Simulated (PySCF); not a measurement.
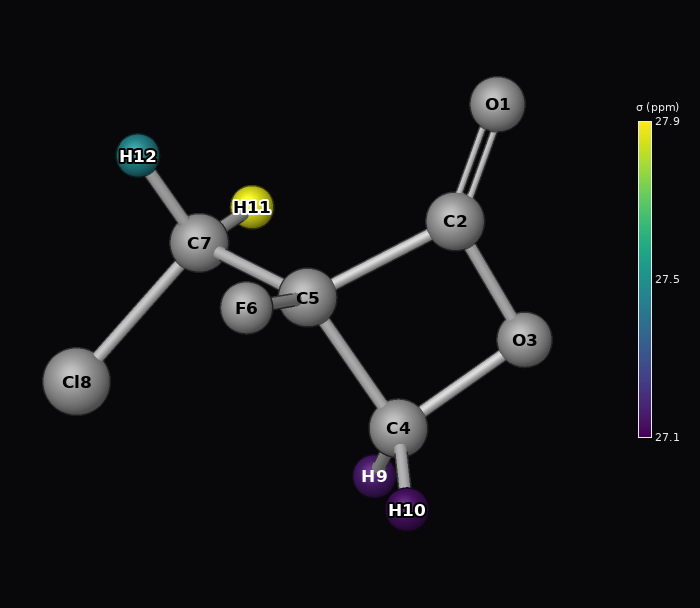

Atoms are coloured by their isotropic NMR shieldings (H only, the others grey). Geometry: an end point of a reaction path computed with GFN2-xTB. Properties computed with GIAO PBE0/pcSseg-1 NMR shielding, non-relativistic, gas phase (PySCF 2.14.0).

Give the isotropic NMR shieldings of the H atoms atom by atom.

```
atom  σ (ppm)
  H9    27.15
 H10    27.13
 H11    27.86
 H12    27.47
```

Timing: the PBE0/pcSseg-1 NMR shielding run behind this (12 atoms in its input) took 52 s (wall time) on one thread (processor not recorded).
